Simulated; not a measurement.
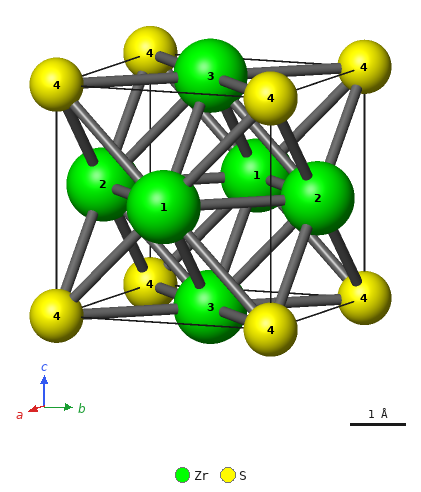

*The structure (ball-and-stick view of the cell of the calculation, seen slightly off an axis; atoms are numbered from 1 in the order of the input).*

Near neighbours in the crystal (not all of them lie inside the picture): Zr has 4 S at 3.01 Å and 8 Zr at 3.01 Å; S has 12 Zr at 3.01 Å.

**Zr₃S: single-point calculation**

Zr₃S (4 atoms in the cell), computed with DFT, PBE, plane waves, PAW, no spin polarisation.

The structure was made by swapping elements on the sites of another compound; it need not be a known phase. Figures and captions count atoms from 1; the log counts them from 0 in places.

### The input
```yaml
crystal:
  lattice:
    - [4.2573430648, 0.0, 0.0]
    - [0.0, 4.2573430648, 0.0]
    - [0.0, 0.0, 4.2573430648]
  atoms:
    - { symbol: Zr, position: [0.0, 0.5, 0.5] }
    - { symbol: Zr, position: [0.5, 0.0, 0.5] }
    - { symbol: Zr, position: [0.5, 0.5, 0.0] }
    - { symbol: S, position: [0.0, 0.0, 0.0] }
basis:
  ecutwfc: 420
kpoints:
  mp_grid: { grid: [15, 15, 15] }
hamiltonian:
  xc: pbe
scf:
  occupations: { method: gaussian, width: 0.1 }
  mixing: { preconditioner: resta }
  convergence: { dr2_threshold: 1.0e-09 }
output:
  forces: true
  eigenvalues: true
  stress: true
```

Run on 1 thread of Intel Xeon @ 2.50GHz (Skylake/Cascade Lake), 192 GiB of memory available, shared host.

Run as:
```bash
dft run input.yaml --threads 1 --pin off --max-ram 2560MiB --backend cpu --events-out ev --progress --plain --runs-dir out
```

### What the program printed
```
Warning: output.stress: scf.convergence.dr2_threshold = 1e-9 eV is looser than the 4e-10 eV advised for a printed stress (1e-10 eV for each atom of the cell: 4). What an SCF threshold leaves in a stress goes as its square root, and in the free energy as the threshold itself, and one threshold admits the most on a small cell: of the crystals measured, under no hybrid functional and no lock of the moments, on runs that ended without the residual-converged pass, on stresses that held no estimate of that error, the worst erred by over 100 MPa in a component at 1e-7 eV an atom and by under 5 at 1e-10. Set scf.convergence.dr2_threshold to 4e-10 eV or tighter. The threshold is an SCF's pass mark: one that does not reach it within its budget of iterations ends unconverged, or closes short of it on a stop that the run arms, and scf.convergence.dr2_threshold's page says what that costs each kind of run
Engine: dft, x86_64-unknown-linux-gnu
Pseudopotentials: kind: paw
Pseudopotential: Zr, paw, valence charge 12, recommended cutoff 420 eV (normal), Zr.paw
Pseudopotential: S, paw, valence charge 6, recommended cutoff 420 eV (normal), S.paw
Functional definition: PBE
  parameter kappa = 0.804
  parameter beta = 0.06672455060314922
  exchange = pbe_x(kappa = kappa, mu = beta*pi^2/3)
  correlation = pbe_c(beta = beta)
Crystal: 4 atoms, lattice volume = 77.164 Å³
Basis set: ecut = 420 eV, 1503 PW (Γ), exchange–correlation on 60×60×60 points (8 copies of the dense FFT grid, shifted against one another)
Bands: 26, of which v1, the nominal top of the filled ones, is band 21 counted from 1 (20 counted from 0)
Symmetry: 48 space group operations
Space group: Pm-3m (ITA 221), of the structure as read, at distance tolerance 4.3e-5 Å
k-points: 120 of 3375
Non-local potential: Zr, projectors of the file, l = 0: 3, l = 1: 2, l = 2: 2, l = 3: 2
Non-local potential: S, projectors of the file, l = 0: 2, l = 1: 2, l = 2: 2
PAW form: soft (Blöchl's): semilocal exchange-correlation on the pseudo side does not see the compensation charge
PAW one-centre angular grid: Zr, 590 points (default); XC on 64 Gauss nodes
PAW one-centre angular grid: S, 110 points (default); XC on 64 Gauss nodes
Initial density: superposition of atomic densities (neutral atoms: chi_scale 0, normalization atom), corrected by the library's trained network
Initial wavefunctions: pseudopotential atomic-orbital guess
Functional: x = pbe(κ = 0.804, μ = 0.2195149727645171), c = pbe(β = 0.06672455060314922)
SCF iter   1: F=—  HF=-13454.490966 eV  |F-HF|=—  |Δ(HF+E_count)|=         —  Δρ=5.57e-3  dr2=3.89e-2  ethr=1.77e-3  ⟨swp⟩=4.7  Hψ=12295  notcnv=0
preconditioner: resta → none: no Penn estimate of ε∞ (the spectrum reads as a metal's), so the residual is mixed unfiltered; type scf.mixing.eps_inf to filter at a value of your own  [metal: Δε(μ)=0.005 eV  Ē_g=5.487 eV  σ=0.100 eV  W_gap=0.03  ℏωp=17.9 eV]
SCF iter   2: F=—  HF=-13454.487283 eV  |F-HF|=—  |Δ(HF+E_count)|=   3.68e-3  Δρ=3.77e-3  dr2=2.18e-2  ethr=9.26e-5  ⟨swp⟩=2.0  Hψ=5577  notcnv=0  defer=14
SCF iter   3: F=—  HF=-13454.482374 eV  |F-HF|=—  |Δ(HF+E_count)|=   4.91e-3  Δρ=1.80e-3  dr2=9.93e-4  ethr=5.19e-5  ⟨swp⟩=2.0  Hψ=4107  notcnv=0  defer=14
SCF iter   4: F=—  HF=-13454.482809 eV  |F-HF|=—  |Δ(HF+E_count)|=   4.35e-4  Δρ=2.90e-4  dr2=3.89e-5  ethr=2.36e-6  ⟨swp⟩=2.4  Hψ=4095  notcnv=0  defer=14
SCF iter   5: F=—  HF=-13454.482933 eV  |F-HF|=—  |Δ(HF+E_count)|=   1.24e-4  Δρ=4.50e-5  dr2=6.72e-7  ethr=9.26e-8  ⟨swp⟩=2.3  Hψ=4855  notcnv=0  defer=14
SCF iter   6: F=—  HF=-13454.482933 eV  |F-HF|=—  |Δ(HF+E_count)|=   3.47e-7  Δρ=8.62e-6  dr2=2.56e-8  ethr=1.60e-9  ⟨swp⟩=2.2  Hψ=4943  notcnv=0  defer=7
SCF iter   7: F=-13454.482934 eV  HF=-13454.482934 eV  |F-HF|=5.28e-11  |Δ(HF+E_count)|=   5.80e-9  Δρ=8.35e-7  dr2=3.01e-10  ethr=2.38e-12  ⟨swp⟩=3.4  Hψ=13030  notcnv=0
SCF 1 converged in 7 iterations: F = -13454.482934 eV  dr2 = 3.01e-10
  greatest PAW one-centre occupation: 0.996 electrons in one spin orbital (limit 2), on the Zr atom at site 2 (counted from 0), in its partial waves of l = 0
SCF converged after 7 iterations
Free energy (F): -13454.482934 eV
Harris-Foulkes:  -13454.482934 eV  (|F-HF|=5.28e-11)
Internal energy: -13454.459796 eV  (E = F + TS)
E sigma→0 (E₀):  -13454.471365 eV
Entropy (-TS):   -0.023137 eV (-5.784 meV/atom)
Fermi energy:    15.297707 eV
--- Per-component energies (eV) ---
  E_band       = -204.136280
  E_kinetic    = 1114.956701
  E_local      = -1862.473174  (includes V_loc(G=0)·N_el)
  E_nonlocal   = 272.482749
  E_hartree    = 591.590486
  E_xc         = -584.718737
  E_vxc        = -664.162269  (∫ρ·V_xc dr)
  E_paw        = -9463.957067  (= ΣΔE_a)
  E_vpaw       = -248.121585  (= ΣTr[D̂ρ^β])
  E_aug_tail   = 0.000075  (compensation charges beyond the density's cutoff)
  E_ewald      = -3522.340830
  E_smearing   = -0.023137  (= −TS)
  E_closure    = -0.000000  (closes the sum)
  Σ components = -13454.482934   (vs F -13454.482934, Δ=0.00e0)
--- Forces (eV/Å), atoms counted from 1 ---
  atom   1  Zr     0.00000000     0.00000000     0.00000000
  atom   2  Zr     0.00000000    -0.00000000     0.00000000
  atom   3  Zr     0.00000000    -0.00000000     0.00000000
  atom   4  S     -0.00000000     0.00000000    -0.00000000
  max |Σ_I F_I| component: 6.17e-29 eV/Å
--- Stress (GPa, compression-positive) ---
        0.065757      -0.000000       0.000000
       -0.000000       0.065757       0.000000
        0.000000       0.000000       0.065757
  P = ⅓ Tr σ = 0.0658 GPa (0.658 kbar)
--- Band table (eV; the first three rows and the last of 120) ---
  k-point 0: bands = ["-33.4431", "-33.1482", "-33.1482", "-11.9683", "-11.9683", "-11.9683", "-11.3370", "-11.3370", "-11.3370", "-10.8117", "-10.8117", "-10.8117", "0.6293", "10.8698", "11.0130", "11.0130", "11.0130", "12.4796", "12.4796", "13.0582", "13.0582", "13.0582", "14.5508", "17.3678", "17.3678", "17.3678"]
  k-point 1: bands = ["-33.4403", "-33.1511", "-33.1482", "-11.9614", "-11.9614", "-11.9590", "-11.3396", "-11.3396", "-11.3385", "-10.8260", "-10.8170", "-10.8170", "0.6460", "10.6981", "10.9599", "10.9599", "11.0303", "12.5336", "12.6474", "13.0808", "13.1491", "13.1491", "14.6730", "17.3053", "17.4235", "17.4235"]
  k-point 2: bands = ["-33.4319", "-33.1596", "-33.1480", "-11.9412", "-11.9412", "-11.9315", "-11.3476", "-11.3476", "-11.3427", "-10.8678", "-10.8321", "-10.8321", "0.6935", "10.2666", "10.8268", "10.8268", "11.1738", "12.6929", "12.9918", "13.1472", "13.3965", "13.3965", "15.0101", "17.1294", "17.5868", "17.5868"]
  k-point 119: bands = ["-33.2463", "-33.2430", "-33.2430", "-12.2215", "-11.9694", "-11.9673", "-11.9673", "-10.9682", "-10.9682", "-10.9661", "-10.7596", "-10.7596", "0.9225", "10.2451", "10.3062", "10.3062", "12.5727", "12.5753", "12.5753", "15.5628", "15.7482", "15.7482", "15.8053", "16.9463", "17.2005", "17.2005"]
```

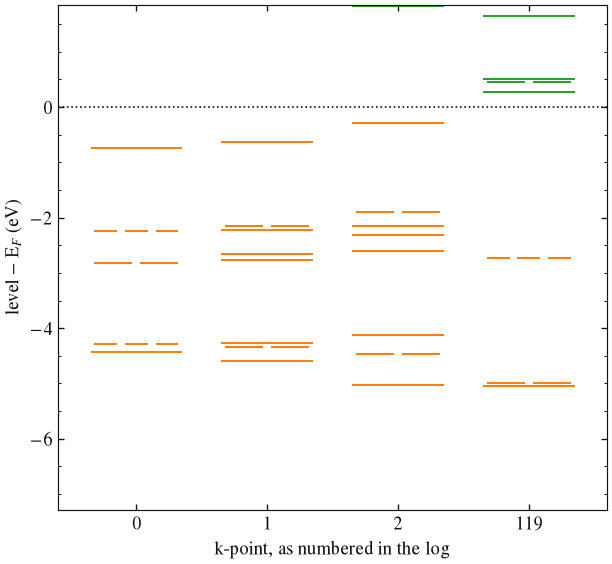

*Kohn–Sham levels near the Fermi level (dotted) at the few k-points that the log prints; levels within 0.02 eV of each other stand side by side.*

The system is metallic on the full mesh.

### Results in brief

| quantity | value |
| --- | --- |
| outcome | converged |
| space group (tolerance 0.01 Å) | Pm-3m (221) |
| electrons treated | 42 |
| free energy | −13454.4829 eV |
| Fermi energy | 15.298 eV |
| gap on the k-point mesh | none (metallic) |
| pressure | 0.07 GPa |
| largest force (length of the vector) | under 0.001 eV/Å |
| wall time | 20 s |
| peak memory | 0.52 GiB |

### Notes

Settings chosen away from the usual ones: scf.mixing.preconditioner set to resta; scf.convergence.dr2_threshold set to 1e-09; kpoints.mp_grid.grid set to [15, 15, 15] (from [12, 12, 12]). Warnings of the run: the SCF threshold is looser than advised for the printed stress.
